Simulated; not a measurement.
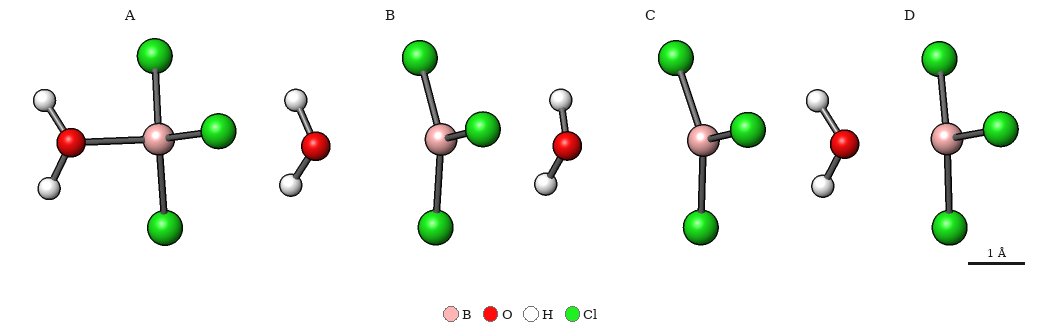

4 geometries from one relaxation of BH2OCl3, in shuffled order. Style: ball-and-stick. Shown face on.

The run was meant to prepare an end point of a later path (reaction) calculation, from a guessed geometry; whether the relaxed structure still is that end point isn't judged here.

Theory: RKS B3LYP/def2-SVP. Settings: no spin polarisation; force threshold 0.03 eV/Å; at most 50 steps.

Q: Put them in the order of the run, from the start to the converged end.

A: C, B, D, A. They are steps 0, 3, 5, 9, at +6.01 kcal/mol, +5.18 kcal/mol, +2.62 kcal/mol relative to the last. After 8 accepted moves (9 points after the start) the energy has fallen by 6.01 kcal/mol. The largest force component goes from 0.86 to 0.019 eV/Å. The line search rejected the trial step at point 1 of the run, counted from 0. The O atom moves most after the best rigid fit: 0.47 Å. Largest moves by element: O 0.47 Å, B 0.46 Å, H 0.43 Å, Cl 0.28 Å. Among the contacts that change: B–O 2.605 → 1.678 Å, B–Cl 1.751 → 1.835 Å, B–Cl 1.739 → 1.800 Å, B–Cl 1.827 → 1.836 Å. New bonds form, among them: B–O (2.61 → 1.68 Å). Among the angles between lasting bonds that change: Cl–B–Cl 120.9° → 115.4°, H–O–H 102.9° → 107.9°, Cl–B–Cl 119.9° → 115.3°.

Limits of the set-up: the start holds two separate molecules, 2.6 Å apart at their closest, whose relative position is a soft coordinate and is computed without a dispersion correction.

The B3LYP/def2-SVP relaxation behind this (7 atoms in its input) took 27 s of wall time on 2 threads of Arm Neoverse V1, with a peak memory of 0.19 GiB. Command: `dft run input.yaml --threads 2 --pin off --max-ram 3072MiB --backend cpu --events-out ev --progress --plain --runs-dir out`. The host was shared with other jobs. The program was a development build.
